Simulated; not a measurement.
# Sc3Hg: a trial structure relaxed

Aim: relax Sc3Hg from this start, TiAl3 (D0_22) type (I4/mmm, No. 139), and see where it ends.

Method: DFT PBE, scalar-relativistic, plane waves, PAW.

1 further run of the same task is left out (it didn't finish).

### 1 Starting point

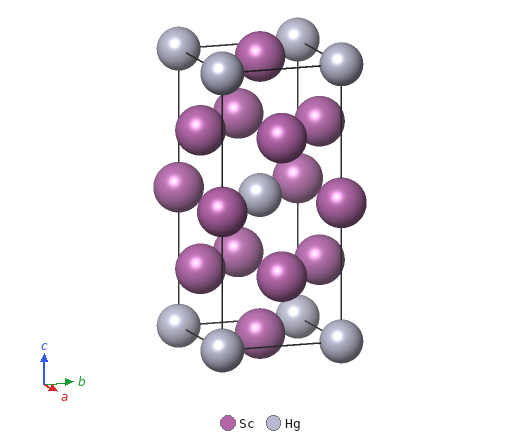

The starting structure, seen slightly off an axis (scandium pink, mercury light grey). Atoms on the faces are drawn again on the opposite ones. The cell drawn here is the conventional one.

As a file:

```
CELL_PARAMETERS angstrom
-2.15591 2.15591 4.81581
2.15591 -2.15591 4.81581
2.15591 2.15591 -4.81581
ATOMIC_POSITIONS crystal
Sc 0.50000 0.50000 0.00000
Sc 0.25000 0.75000 0.50000
Sc 0.75000 0.25000 0.50000
Hg 0.00000 0.00000 0.00000
```

### 2 A first look at the start

The input, input.yaml:

```yaml
crystal:
  lattice:
    - [-2.1559134258, 2.1559134258, 4.8158066136]
    - [2.1559134258, -2.1559134258, 4.8158066136]
    - [2.1559134258, 2.1559134258, -4.8158066136]
  atoms:
    - { symbol: Sc, position: [0.5, 0.5, 0.0] }
    - { symbol: Sc, position: [0.25, 0.75, 0.5] }
    - { symbol: Sc, position: [0.75, 0.25, 0.5] }
    - { symbol: Hg, position: [0.0, 0.0, 0.0] }
basis:
  ecutwfc: 420
kpoints:
  mp_grid: { grid: [6, 6, 6] }
hamiltonian:
  xc: pbe
scf:
  occupations: { method: gaussian, width: 0.1 }
  lower_state_search: "off"
output:
  forces: true
  stress: true
  eigenvalues: true
```

Run with:

```bash
$ dft run input.yaml --threads 1 --pin off --max-ram 2560MiB --backend cpu --events-out ev --progress --plain --runs-dir out
```

Output, shortened:

```text
Warning: RAYON_NUM_THREADS=1 ignored (pool sized by the plan → 1); use --threads N
[...]
Pseudopotentials: kind: paw
Pseudopotential: Sc, paw, valence charge 11, recommended cutoff 420 eV (normal), Sc.paw
Pseudopotential: Hg, paw, valence charge 20, recommended cutoff 420 eV (normal), Hg.paw
Functional definition: PBE
[...]
Crystal: 4 atoms, lattice volume = 89.535 Å³
Basis set: ecut = 420 eV, 1737 PW (Γ), exchange–correlation on 80×80×80 points (8 copies of the dense FFT grid, shifted against one another)
Bands: 32, of which v1, the nominal top of the filled ones, is band 27 counted from 1 (26 counted from 0)
Symmetry: 16 space group operations
Space group: I4/mmm (ITA 139), of the structure as read, at distance tolerance 4.5e-5 Å
k-points: 30 of 216
[...]
SCF iter   1: F=—  HF=-20221.555692 eV  |F-HF|=—  |Δ(HF+E_count)|=         —  Δρ=7.93e-3  dr2=1.25e-1  ethr=1.77e-3  ⟨swp⟩=4.1  Hψ=3182  notcnv=0
[...]
SCF iter   7: F=-20221.540406 eV  HF=-20221.540406 eV  |F-HF|=1.70e-8  |Δ(HF+E_count)|=   3.47e-8  Δρ=7.36e-6  dr2=6.28e-8  ethr=1.89e-10  ⟨swp⟩=6.2  Hψ=3593  notcnv=0
[...]
SCF converged after 7 iterations
Free energy (F): -20221.540406 eV
[...]
E sigma→0 (E₀):  -20221.519029 eV
Entropy (-TS):   -0.042753 eV (-10.688 meV/atom)
Fermi energy:    11.865981 eV
[...]
--- Forces (eV/Å), atoms counted from 1 ---
  atom   1  Sc     0.00000000    -0.00000000     0.00000000
  atom   2  Sc    -0.00000000    -0.00000000     0.00000000
  atom   3  Sc     0.00000000     0.00000000    -0.00000000
  atom   4  Hg     0.00000000    -0.00000000    -0.00000000
[...]
--- Stress (GPa, compression-positive) ---
        1.294981       0.000000       0.000000
        0.000000       1.294981      -0.000000
        0.000000      -0.000000      -0.220680
  P = ⅓ Tr σ = 0.7898 GPa (7.898 kbar)
--- Band table (eV; the first three rows and the last of 30) ---
[...]
```

Run time: 4.5 s. Hardware: 1 thread of Intel Xeon 6975P-C (Granite Rapids), shared host; peak memory 0.43 GiB.

The probe gives pressure 0.8 GPa, largest force 0.00 eV/Å, gap on this mesh none (metal). The gap decides the next run's mesh: 16×16×16 points.

(Continued in part 2 of 2.)
